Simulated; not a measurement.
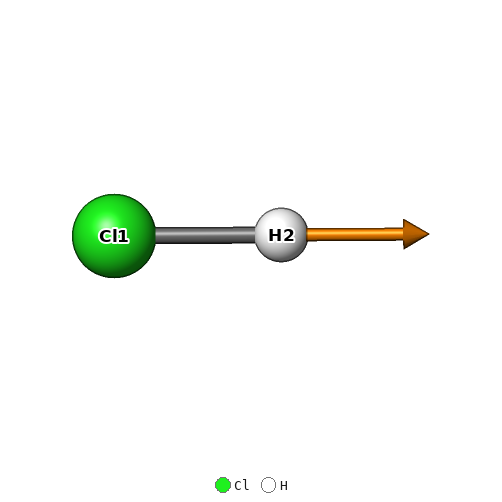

The arrows show one normal mode. Harmonic vibrations computed with RKS PBE0-D4/def2-TZVP at a stationary point of the same level.

Describe the motion.

Mostly Cl–H stretching.

At what wavenumber does it lie?

2997 cm⁻¹; it is mode 1 of 1 counted from the lowest.

Cost: the PBE0-D4/def2-TZVP vibrational analysis behind this (2 atoms in its input) needed 3.1 s of wall time on 4 threads of Intel Xeon at 2.5 GHz. The host was shared, and the program was a development build.
